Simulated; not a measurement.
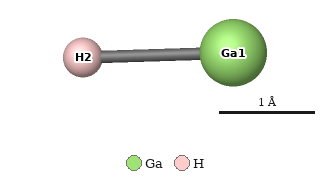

The starting structure (ball-and-stick view, seen at a tilt; atoms are numbered from 1 in the order of the input). Sticks mark near contacts. Bond lengths as drawn: Ga–H 1.60 Å.

Geometry relaxation of GaH

System: GaH.
Method: wB97X-V/def2-SVP, RKS.

Figures and captions count atoms from 1; the log counts them from 0 in places.

**The program's output**
```
The last accepted step is kept in runs//last_step.txt (removed where the run ends without a failure and the disk answers)
Functional definition: wB97X-V
  name "wB97X-V"
  parameter omega = 0.3/bohr
  parameter cx = 0.167
  parameter cx1 = 0.603
  parameter cx2 = 1.194
  parameter css0 = 0.556
  parameter css1 = -0.257
  parameter cos0 = 1.219
  parameter cos1 = -1.850
  parameter b = 6.0
  parameter c = 0.01
  exchange = spin_sum(e_x_unif_sr(omega)*poly(b97_u_x, 1 - cx, cx1, cx2)) + cx*exact_x_sr(omega) + exact_x_lr(omega)
  correlation = spin_sum(e_c_pw_same_spin*poly(b97_u_same, css0, css1))
      + integral(e_c_pw_opposite_spin*poly(b97_u_opposite, cos0, cos1)) + vv10(b, c)
391 factors; integrals over basis functions are off by at most 1.9e-4 eV
108 factors; integrals over basis functions are off by at most 2.7e-6 eV
mean field evaluation 1: about -52381.1013 eV, gradient 1.3e1 eV
mean field evaluation 2: about -52381.3922 eV, gradient 1.0e1 eV
mean field evaluation 4: about -52381.5017 eV, gradient 2.1e-1 eV
mean field evaluation 8: about -52381.5010 eV, gradient 4.8e-3 eV
mean field -52381.50098877 eV, -1924.9846558807 hartree, gradient 1.1e-5 eV, S^2 0.000000; 0 other end points of the search recorded, 0 dependent functions left out
the calculation of the forces begins
reference -52381.50098746 eV, -1924.9846558324 hartree; 16, 16 occupied and 21, 21 virtual orbitals, 391 factors
relax step   1: F+E_penalty+E_count = -52381.50098877 eV  Δ(F+E_penalty+E_count) = +0.000e0 eV  max|allowed force component| = 5.234e-1 eV/Å  Δτ_max = 0.0000 Å  (23 SCF iters, accepted)
these checks for a lower state are left out or cut short: starts, cluster_reference, orbital_swaps, neighbouring_geometries, increment
391 factors; integrals over basis functions are off by at most 2.1e-4 eV
108 factors; integrals over basis functions are off by at most 2.7e-6 eV
mean field evaluation 16: about -52381.5211 eV, gradient 1.8e0 eV
mean field -52381.52487902 eV, -1924.9855338313 hartree, gradient 5.2e-5 eV, S^2 0.000000; 0 other end points of the search recorded, 0 dependent functions left out
the calculation of the forces begins
reference -52381.52487771 eV, -1924.9855337829 hartree; 16, 16 occupied and 21, 21 virtual orbitals, 391 factors
relax step   2: F+E_penalty+E_count = -52381.52487902 eV  Δ(F+E_penalty+E_count) = -2.389e-2 eV  max|allowed force component| = 1.003e-1 eV/Å  Δτ_max = 0.0266 Å  (23 SCF iters, accepted)
these checks for a lower state are left out or cut short: starts, cluster_reference, orbital_swaps, neighbouring_geometries, increment
391 factors; integrals over basis functions are off by at most 2.2e-4 eV
108 factors; integrals over basis functions are off by at most 2.7e-6 eV
mean field -52381.52593416 eV, -1924.9855726067 hartree, gradient 4.9e-5 eV, S^2 0.000000; 0 other end points of the search recorded, 0 dependent functions left out
the calculation of the forces begins
reference -52381.52593284 eV, -1924.9855725583 hartree; 16, 16 occupied and 21, 21 virtual orbitals, 391 factors
relax step   3: F+E_penalty+E_count = -52381.52593416 eV  Δ(F+E_penalty+E_count) = -1.055e-3 eV  max|allowed force component| = 3.918e-3 eV/Å  Δτ_max = 0.0075 Å  (24 SCF iters, accepted)
391 factors; integrals over basis functions are off by at most 2.2e-4 eV
108 factors; integrals over basis functions are off by at most 2.7e-6 eV
mean field evaluation 32: about -52381.5220 eV, gradient 1.6e0 eV
```

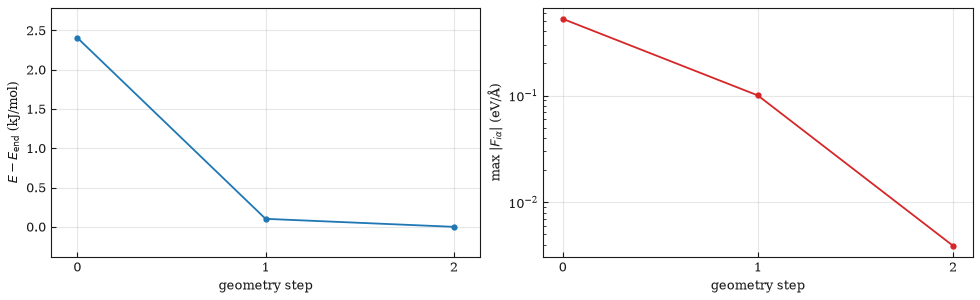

Progress of the relaxation, step by step (the first geometry is step 0 here and step 1 in the log).

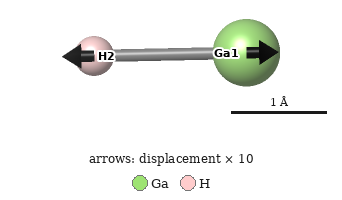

The starting structure with the displacements as black arrows, magnified 10 times (ball-and-stick view, seen at a tilt). The two geometries are laid on each other by the best rigid fit. Over 2 geometry steps the energy falls by 2.41 kJ/mol. Largest force component: 0.52 eV/Å at the start, 0.0039 eV/Å at the end. The largest moves after the best rigid fit, 0.034 Å, are those of Ga1 and H2. Largest moves by element: H 0.034 Å, Ga 0.034 Å. Among the contacts that change: Ga1–H2 1.605 → 1.673 Å. (Atoms are counted from 1 in the order of the input.)

```
mean field -52381.52593416 eV, -1924.9855726067 hartree, gradient 4.9e-5 eV, S^2 0.000000; 1 other end points of the search recorded, 0 dependent functions left out
the calculation of the forces begins
reference -52381.52593284 eV, -1924.9855725583 hartree; 16, 16 occupied and 21, 21 virtual orbitals, 391 factors
Total energy: -52381.52593284 eV, -1924.9855725583 hartree
Atom 0 at     1.960644    -0.873617     0.024738 Å, force     0.001980    -0.003769     0.003918 eV/Å
Atom 1 at     2.533156    -1.963183     1.157462 Å, force    -0.001980     0.003769    -0.003918 eV/Å
Dipole moment:    -0.008404     0.015993    -0.016627 e Å
```

**Trajectory as extended XYZ (Å, eV, eV/Å), 3 frames, from step=1 to step=3**
```
2
Properties=species:S:1:pos:R:3:forces:R:3 step=1 energy=-52381.50099
Ga    1.9723   -0.8958    0.0478   -0.2646   0.5035  -0.5234
H     2.5215   -1.9410    1.1344    0.2646  -0.5035   0.5234
2
Properties=species:S:1:pos:R:3:forces:R:3 step=2 energy=-52381.52488
Ga    1.9632   -0.8785    0.0298   -0.0507   0.0965  -0.1003
H     2.5306   -1.9583    1.1524    0.0507  -0.0965   0.1003
2
Properties=species:S:1:pos:R:3:forces:R:3 step=3 energy=-52381.52593
Ga    1.9606   -0.8736    0.0247    0.0020  -0.0038   0.0039
H     2.5332   -1.9632    1.1575   -0.0020   0.0038  -0.0039
```

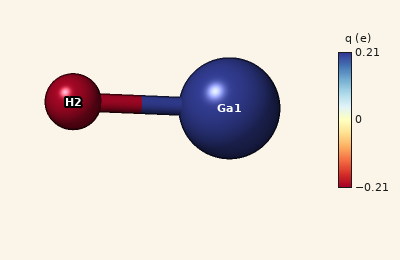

Mulliken charges, as the colour of each atom (ball-and-stick view, seen at a tilt; atoms are numbered from 1 in the order of the input). By element: Ga +0.20 and H −0.20 e.

The run was set up as follows.

**The input**
```yaml
crystal:
  periodic: [false, false, false]
  atoms:
    - {symbol: Ga, position_ang: [1.972300, -0.895800, 0.047800]}
    - {symbol: H, position_ang: [2.521500, -1.941000, 1.134400]}
basis:
  gaussian:
    orbitals: def2-SVP
magnetization:
  spin_polarized: false
hamiltonian:
  xc: {name: wB97X-V}
relax: {}
```

Run as:
```bash
dft run run.yaml --threads 1 --pin off --max-ram 3480MiB --events-out events.jsonl --progress --plain --runs-dir runs
```

**Key numbers**

| quantity | value |
| --- | --- |
| outcome | converged |
| total energy | −1924.985573 hartree |
| basis functions | 37 |
| largest force | 0.006 eV/Å |
| SCF solution under orbital rotations | stable |
| dipole moment | 0.12 D |
| hardware | 1 thread of Arm Neoverse V2, 128 GiB of memory available, shared host |
| wall time | 6.3 s |
| peak memory | 0.1 GiB |
